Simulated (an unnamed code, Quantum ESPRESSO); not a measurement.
# LiCl(001): dielectric constant from slabs in a field, part 4 of 7

Wanted: electronic and ionic screening from finite-field slabs, the first being LiCl(001), 5 layers.

Quantum ESPRESSO 7.5; plane-wave DFT, PBEsol, GBRV ultrasoft pseudopotentials; geometry by the unnamed code with PAW datasets.

So far. Step 6 (Potential by pp.x, 5 layers): The slope in the vacuum is 0.100 eV/Å for an applied 0.10 V/Å, as it should be. Step 7 (Clamped-ion dielectric constant from the field inside …): ε = 0.1000 / 0.0333 = 3.00.

## (8) Relaxing the ions, 5 layers: ions relaxed in a field of 0.0 V/Å

For the ionic share, the slab is first relaxed tightly without a field, by the same code.

File n5.r0.in:

```
&control
  prefix = 'n5.r0'
  outdir = './out'
  pseudo_dir = './pseudo'
  nstep = 30
  forc_conv_thr = 5e-05
  calculation = 'relax'
  tefield = .true.
  dipfield = .true.
  etot_conv_thr = 1e-07
/
&system
  ibrav = 0
  nat = 10
  ntyp = 2
  ecutwfc = 40
  ecutrho = 200
  occupations = 'fixed'
  edir = 3
  emaxpos = 0.97
  eopreg = 0.04
  eamp = 0.0
/
&electrons
  conv_thr = 1e-10
  mixing_beta = 0.5
  electron_maxstep = 120
/
&ions
/
ATOMIC_SPECIES
  Li  6.9400  li_pbesol_v1.4.uspp.F.UPF
  Cl  35.4500  cl_pbesol_v1.4.uspp.F.UPF
CELL_PARAMETERS angstrom
  3.64159992310000 0.00000000000000 0.00000000000000
  0.00000000000000 3.64159992310000 0.00000000000000
  0.00000000000000 0.00000000000000 26.30000000000000
ATOMIC_POSITIONS crystal
  Li  0.000000000000 0.000000000000 0.309494161019
  Cl  0.500000000000 0.500000000000 0.302332766169
  Li  0.500000000000 0.500000000000 0.399846372472
  Cl  -0.000000000000 0.000000000000 0.402359854742
  Li  -0.000000000000 0.000000000000 0.499999999836
  Cl  0.500000000000 0.500000000000 0.499999998092
  Li  0.500000000000 0.500000000000 0.600153628356
  Cl  -0.000000000000 0.000000000000 0.597640145242
  Li  0.000000000000 0.000000000000 0.690505840486
  Cl  0.500000000000 0.500000000000 0.697667233587
K_POINTS automatic
  6 6 1 0 0 0
```

Started as:

```console
OMP_NUM_THREADS=1 mpirun -n 8 pw.x -nk 2 -in n5.r0.in > n5.r0.out
```

Output:

```text
[banner, memory and clock lines left out]
Program PWSCF v.7.5 starts
[citation notice left out]

[...]
bravais-lattice index     =            0
     lattice parameter (alat)  =       6.8816  a.u.
     unit-cell volume          =    2353.6225 (a.u.)^3
     number of atoms/cell      =           10
     number of atomic types    =            2
     number of electrons       =        50.00
     number of Kohn-Sham states=           25
     kinetic-energy cutoff     =      40.0000  Ry
     charge density cutoff     =     200.0000  Ry
     scf convergence threshold =      1.0E-10
     mixing beta               =       0.5000
     number of iterations used =            8  plain     mixing
     energy convergence thresh.=      1.0E-07
     force convergence thresh. =      5.0E-05
     Exchange-correlation= SLA  PW   PSX  PSC
                           (   1   4  10   8   0   0   0)
     nstep                     =           30

[...]
PseudoPot. # 1 for Li read from file:
     ./pseudo/li_pbesol_v1.4.uspp.F.UPF
     Pseudo is Ultrasoft, Zval =  3.0
     Generated by new atomic code, or converted to UPF format
     Using radial grid of  751 points,  5 beta functions with:
                l(1) =   0
                l(2) =   0
                l(3) =   0
                l(4) =   1
                l(5) =   1
     Q(r) pseudized with 10 coefficients,  rinner =    1.150   1.150   1.150

     PseudoPot. # 2 for Cl read from file:
     ./pseudo/cl_pbesol_v1.4.uspp.F.UPF
     Pseudo is Ultrasoft + core correction, Zval =  7.0
     Generated by new atomic code, or converted to UPF format
     Using radial grid of  909 points,  6 beta functions with:
                l(1) =   0
                l(2) =   0
                l(3) =   1
                l(4) =   1
                l(5) =   2
                l(6) =   2
     Q(r) pseudized with  8 coefficients,  rinner =    1.300   1.300   1.300
                                                       1.300   1.300

     atomic species   valence    mass     pseudopotential
     Li                3.00     6.94000     Li( 1.00)
     Cl                7.00    35.45000     Cl( 1.00)

     No symmetry found

[...]
number of k points=    20
[...]
Dense  grid:   112371 G-vectors     FFT dimensions: (  32,  32, 225)

     Smooth grid:    80329 G-vectors     FFT dimensions: (  27,  27, 216)

     Initial potential from superposition of free atoms

     starting charge      47.7459, renormalised to      50.0000

     negative rho (up, down):  8.212E-02 0.000E+00

     Adding external electric field

     Computed dipole along edir(3) :
        Dipole               -0.0000 Ry au,         -0.0000 Debye
        Dipole field         -0.0000 Ry au,

        Potential amp.        0.0000 Ry
        Total length         47.7118 bohr

     Starting wfcs are   45 randomized atomic wfcs

     Self-consistent Calculation

     iteration #  1     ecut=    40.00 Ry     beta= 0.50
     Davidson diagonalization with overlap
     ethr =  1.00E-02,  avg # of iterations =  1.0

     Threshold (ethr) on eigenvalues was too large:
     Diagonalizing with lowered threshold

     Davidson diagonalization with overlap
     ethr =  1.94E-04,  avg # of iterations =  3.1

     negative rho (up, down):  7.857E-02 0.000E+00

     Adding external electric field

     Computed dipole along edir(3) :
        Dipole               -0.0011 Ry au,         -0.0027 Debye
        Dipole field         -0.0000 Ry au,

        Potential amp.        0.0005 Ry
        Total length         47.7118 bohr

     total energy              =    -239.19241972 Ry
     estimated scf accuracy    <       0.11203138 Ry

     iteration #  2     ecut=    40.00 Ry     beta= 0.50
[...]
negative rho (up, down):  7.616E-02 0.000E+00

[...]
Dipole                0.0004 Ry au,          0.0009 Debye
[...]
total energy              =    -239.18878205 Ry
     estimated scf accuracy    <       0.01835922 Ry

     iteration #  3     ecut=    40.00 Ry     beta= 0.50
[...]
negative rho (up, down):  7.602E-02 0.000E+00

[...]
Dipole                0.0001 Ry au,          0.0003 Debye
[...]
total energy              =    -239.19266296 Ry
     estimated scf accuracy    <       0.00072057 Ry

     iteration #  4     ecut=    40.00 Ry     beta= 0.50
[...]
negative rho (up, down):  7.597E-02 0.000E+00

[...]
Dipole               -0.0000 Ry au,         -0.0000 Debye
[...]
total energy              =    -239.19304579 Ry
     estimated scf accuracy    <       0.00010558 Ry

     iteration #  5     ecut=    40.00 Ry     beta= 0.50
[...]
negative rho (up, down):  7.586E-02 0.000E+00

[...]
Dipole                0.0000 Ry au,          0.0001 Debye
[...]
total energy              =    -239.19310346 Ry
     estimated scf accuracy    <       0.00006926 Ry

     iteration #  6     ecut=    40.00 Ry     beta= 0.50
[...]
negative rho (up, down):  7.576E-02 0.000E+00

[...]
Dipole                0.0000 Ry au,          0.0000 Debye
[...]
total energy              =    -239.19312449 Ry
     estimated scf accuracy    <       0.00000295 Ry

[...]
iteration #  9     ecut=    40.00 Ry     beta= 0.50
[...]
negative rho (up, down):  7.568E-02 0.000E+00

[...]
Dipole               -0.0000 Ry au,         -0.0000 Debye
[...]
total energy              =    -239.19312766 Ry
     estimated scf accuracy    <          5.6E-09 Ry

     iteration # 10     ecut=    40.00 Ry     beta= 0.50
[...]
End of self-consistent calculation

          k = 0.0000 0.0000 0.0000 (  9997 PWs)   bands (ev):

   -45.8536 -45.8536 -45.7410 -45.7410 -45.7061 -16.1882 -16.0376 -15.6506
   -15.4681 -15.4089  -5.5808  -5.0166  -4.0901  -3.9099  -3.9099  -3.7004
    -3.7004  -3.4588  -3.2775  -3.2775  -3.0496  -3.0496  -3.0320  -2.9191
    -2.9191

          k = 0.0000 0.1667 0.0000 ( 10016 PWs)   bands (ev):

   -45.8534 -45.8534 -45.7408 -45.7408 -45.7058 -16.1083 -15.9776 -15.6119
   -15.4367 -15.3958  -5.4445  -5.0477  -4.5092  -4.2802  -3.8781  -3.7909
    -3.7808  -3.6019  -3.4746  -3.4255  -3.2028  -3.0846  -3.0007  -3.0003
    -2.8994

[...]
highest occupied level (ev):    -2.8820

!    total energy              =    -239.19312767 Ry
     estimated scf accuracy    <          2.2E-11 Ry

     The total energy is the sum of the following terms:
     one-electron contribution =   -1525.32273249 Ry
     hartree contribution      =     766.10950665 Ry
     xc contribution           =     -63.58857922 Ry
     ewald contribution        =     583.60867739 Ry
     electric field correction =       0.00000000 Ry

     convergence has been achieved in  12 iterations

     negative rho (up, down):  7.568E-02 0.000E+00

     Forces acting on atoms (cartesian axes, Ry/au):

     atom    1 type  1   force =     0.00000001    0.00000004    0.00095504
     atom    2 type  2   force =    -0.00000000    0.00000003    0.00406665
     atom    3 type  1   force =    -0.00000008    0.00000001   -0.00009287
     atom    4 type  2   force =     0.00000005    0.00000007    0.00024246
     atom    5 type  1   force =     0.00000007    0.00000002   -0.00000005
     atom    6 type  2   force =    -0.00000005    0.00000004    0.00000000
     atom    7 type  1   force =    -0.00000002    0.00000009    0.00009277
     atom    8 type  2   force =     0.00000004   -0.00000009   -0.00024264
     atom    9 type  1   force =     0.00000001   -0.00000020   -0.00095489
     atom   10 type  2   force =    -0.00000003   -0.00000001   -0.00406647

     Total force =     0.005919     Total SCF correction =     0.000008

     BFGS Geometry Optimization
     Energy error            =      3.5E-05 Ry
     Gradient error          =      4.1E-03 Ry/Bohr

     number of scf cycles    =   1
     number of bfgs steps    =   0

     energy             new  =    -239.1931276705 Ry

     new trust radius        =       0.0040666485 bohr
     new conv_thr            =            1.0E-10 Ry

ATOMIC_POSITIONS (crystal)
Li               0.0000000019        0.0000000060        0.3095133773
Cl               0.4999999997        0.5000000045        0.3024145904
Li               0.4999999881        0.5000000018        0.3998445039
Cl               0.0000000079        0.0000000096        0.4023647332
Li               0.0000000102        0.0000000029        0.4999999988
Cl               0.4999999923        0.5000000055        0.4999999982
Li               0.4999999967        0.5000000128        0.6001554950
Cl               0.0000000054       -0.0000000138        0.5976352632
Li               0.0000000016       -0.0000000284        0.6904866273
Cl               0.4999999963        0.4999999991        0.6975854129

[...]
NEW-OLD atomic charge density approx. for the potential

     negative rho (up, down):  7.579E-02 0.000E+00

     Adding external electric field

     Computed dipole along edir(3) :
        Dipole               -0.0000 Ry au,         -0.0000 Debye
        Dipole field         -0.0000 Ry au,

        Potential amp.        0.0000 Ry
        Total length         47.7118 bohr

[...]
!    total energy              =    -239.19316203 Ry
[...]
Total force =     0.005689     Total SCF correction =     0.000004
[...]
number of bfgs steps    =   1
[...]
energy             new  =    -239.1931620325 Ry
[...]
WARNING: bfgs curvature condition failed, Theta= 0.833
     new trust radius        =       0.0044733134 bohr
[...]
!    total energy              =    -239.19319841 Ry
[...]
Total force =     0.005449     Total SCF correction =     0.000013
[...]
number of bfgs steps    =   2
[...]
energy             new  =    -239.1931984091 Ry
[...]
new trust radius        =       0.0067099701 bohr
[...]
!    total energy              =    -239.19325052 Ry
[...]
Total force =     0.005108     Total SCF correction =     0.000019
[...]
number of bfgs steps    =   3
[...]
energy             new  =    -239.1932505155 Ry
[...]
new trust radius        =       0.0100649551 bohr
[...]
!    total energy              =    -239.19332315 Ry
[...]
Total force =     0.004665     Total SCF correction =     0.000010
[...]
number of bfgs steps    =   4
[...]
energy             new  =    -239.1933231527 Ry
[...]
new trust radius        =       0.0150974327 bohr
[...]
!    total energy              =    -239.19341978 Ry
[...]
Total force =     0.004136     Total SCF correction =     0.000022
[...]
number of bfgs steps    =   5
[...]
energy             new  =    -239.1934197813 Ry
[...]
new trust radius        =       0.0226461490 bohr
[...]
!    total energy              =    -239.19452630 Ry
[...]
Total force =     0.001422     Total SCF correction =     0.000004
[...]
number of bfgs steps    =  20
[...]
energy             new  =    -239.1945262994 Ry
[...]
new trust radius        =       0.0068512723 bohr
[...]
Self-consistent Calculation

     iteration #  1     ecut=    40.00 Ry     beta= 0.50
     Davidson diagonalization with overlap
     ethr =  1.00E-06,  avg # of iterations =  3.8

     Threshold (ethr) on eigenvalues was too large:
     Diagonalizing with lowered threshold

     Davidson diagonalization with overlap
     ethr =  3.66E-09,  avg # of iterations =  8.7

     negative rho (up, down):  7.680E-02 0.000E+00

     Adding external electric field

     Computed dipole along edir(3) :
        Dipole                0.0000 Ry au,          0.0000 Debye
        Dipole field          0.0000 Ry au,

        Potential amp.       -0.0000 Ry
        Total length         47.7118 bohr

     total energy              =    -239.19452678 Ry
     estimated scf accuracy    <       0.00000885 Ry

[...]
iteration #  8     ecut=    40.00 Ry     beta= 0.50
[...]
negative rho (up, down):  7.681E-02 0.000E+00

[...]
Dipole               -0.0000 Ry au,         -0.0000 Debye
[...]
End of self-consistent calculation

          k = 0.0000 0.0000 0.0000 (  9997 PWs)   bands (ev):

   -45.8258 -45.8258 -45.6145 -45.6144 -45.5674 -16.2071 -16.0394 -15.6439
   -15.4719 -15.3753  -5.6208  -5.0303  -4.0940  -3.9411  -3.9411  -3.7079
    -3.7079  -3.4603  -3.2727  -3.2727  -3.0321  -3.0321  -3.0188  -2.8445
    -2.8445

          k = 0.0000 0.1667 0.0000 ( 10016 PWs)   bands (ev):

   -45.8256 -45.8256 -45.6142 -45.6142 -45.5672 -16.1228 -15.9765 -15.6011
   -15.4437 -15.3725  -5.4881  -5.0774  -4.5292  -4.2958  -3.8754  -3.8166
    -3.7945  -3.6053  -3.4471  -3.4006  -3.1958  -3.0247  -2.9875  -2.9674
    -2.8361

[...]
k = 0.1667 0
```

Relaxation path (22 of 27):

| step | energy less that of the first step (eV) | largest force (eV/Å) |
| --- | --- | --- |
| 1 | 0.0000 | 0.1046 |
| 2 | -0.0005 | 0.0997 |
| 3 | -0.0010 | 0.0944 |
| 5 | -0.0027 | 0.0753 |
| 6 | -0.0040 | 0.0587 |
| 7 | -0.0056 | 0.0504 |
| 8 | -0.0072 | 0.0605 |
| 10 | -0.0087 | 0.0673 |
| 11 | -0.0096 | 0.0627 |
| 12 | -0.0110 | 0.0569 |
| 13 | -0.0130 | 0.0570 |
| 15 | -0.0176 | 0.0577 |
| 16 | -0.0179 | 0.0484 |
| 17 | -0.0183 | 0.0383 |
| 18 | -0.0187 | 0.0270 |
| 20 | -0.0189 | 0.0170 |
| 21 | -0.0190 | 0.0187 |
| 22 | -0.0191 | 0.0181 |
| 23 | -0.0191 | 0.0149 |
| 25 | -0.0192 | 0.0036 |
| 26 | -0.0192 | 0.0011 |
| 27 | -0.0192 | 0.0002 |

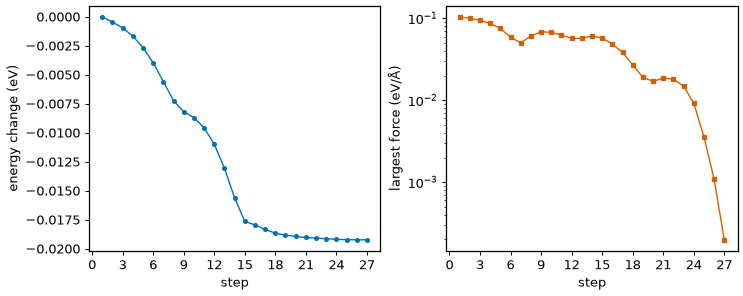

Energy and largest force along the relaxation.

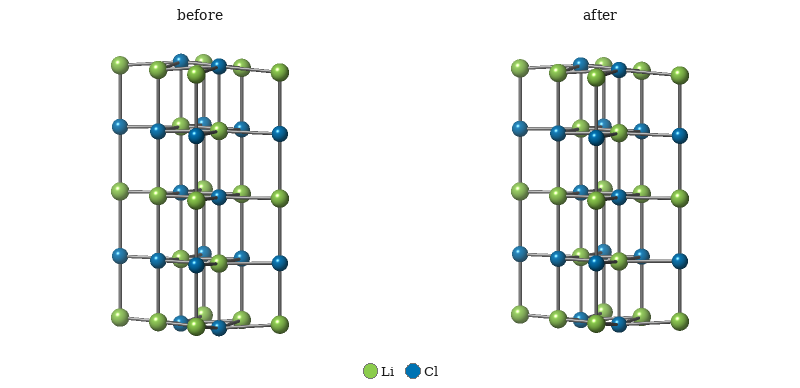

Before and after, at one scale.

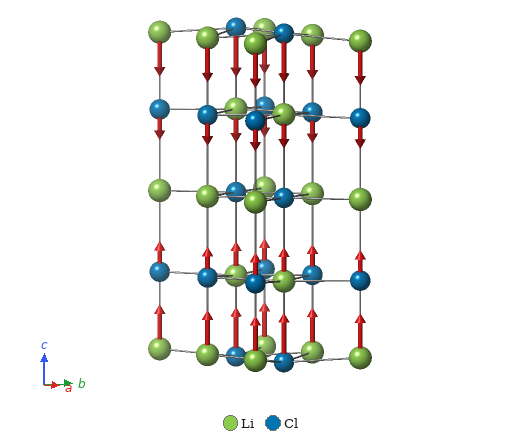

Displacements in the relaxation, exaggerated; the longest in the cell stands for 0.14 Å. 2×1×1 cells are drawn. Some periodic images of atoms are drawn too.

The atoms that moved most (Å):

| atom | dx | dy | dz | length |
| --- | --- | --- | --- | --- |
| Cl2 | 0.000 | 0.000 | 0.141 | 0.141 |
| Cl10 | 0.000 | 0.000 | -0.141 | 0.141 |
| Li1 | 0.000 | 0.000 | 0.121 | 0.121 |
| Li9 | 0.000 | 0.000 | -0.121 | 0.121 |
| Li7 | 0.000 | 0.000 | -0.084 | 0.084 |
| Li3 | 0.000 | 0.000 | 0.084 | 0.084 |
| Cl8 | 0.000 | 0.000 | -0.077 | 0.077 |
| Cl4 | 0.000 | 0.000 | 0.077 | 0.077 |

The relaxed structure:

```xyz
10
Lattice="3.6416 0.0000 0.0000 0.0000 3.6416 0.0000 0.0000 0.0000 26.3000" Properties=species:S:1:pos:R:3
Li    0.0000    0.0000    8.2604
Cl    1.8208    1.8208    8.0925
Li    1.8208    1.8208   10.6002
Cl    0.0000    0.0000   10.6590
Li    0.0000    0.0000   13.1500
Cl    1.8208    1.8208   13.1500
Li    1.8208    1.8208   15.6998
Cl    0.0000    0.0000   15.6410
Li    0.0000    0.0000   18.0396
Cl    1.8208    1.8208   18.2075
```

The relaxation lowers the energy by 2 meV an atom.

Read from the output:

- free energy: -3254.4075 eV
- dipole along the normal: 0 e·Å
- valence top, on the run's zero: -2.845 eV

## (9) Potential by pp.x, 5 layers

File n5.r0.pot.in:

```
&inputpp
  prefix = 'n5.r0'
  outdir = './out'
  filplot = 'n5.r0.pot.dat'
  plot_num = 11
/
```

Started as:

```console
OMP_NUM_THREADS=1 mpirun -n 8 pp.x -in n5.r0.pot.in > n5.r0.pot.out
```

Read from the output:

- slope of the potential above: 1.17e-5 eV/Å
- upper vacuum line continued to the top atoms, over the valence top: 7.023 eV
- slope of the potential below: -2.27e-5 eV/Å
- lower vacuum line continued to the bottom atoms, over the valence top: 7.023 eV
- vacuum level at the upper face over the valence top of the mesh: 7.023 eV
- vacuum level at the lower face over the valence top of the mesh: 7.023 eV

[end of part 4 of 7]

[Logs are printed without paths, hosts, clocks, repeated set-up lines and the standing remarks that a program may print on its own settings, such as how far it seeks lower states.]

[Hosts, paths, dates, database ids (printed as entryN), source tags and the programs' standing remarks are cut or masked in the printed files.]

[Maps of the electrostatic potential energy from the unnamed code leave out the sawtooth potential of an applied field or a dipole correction, so their vacuum need not be flat; planar profiles and work functions include it.]
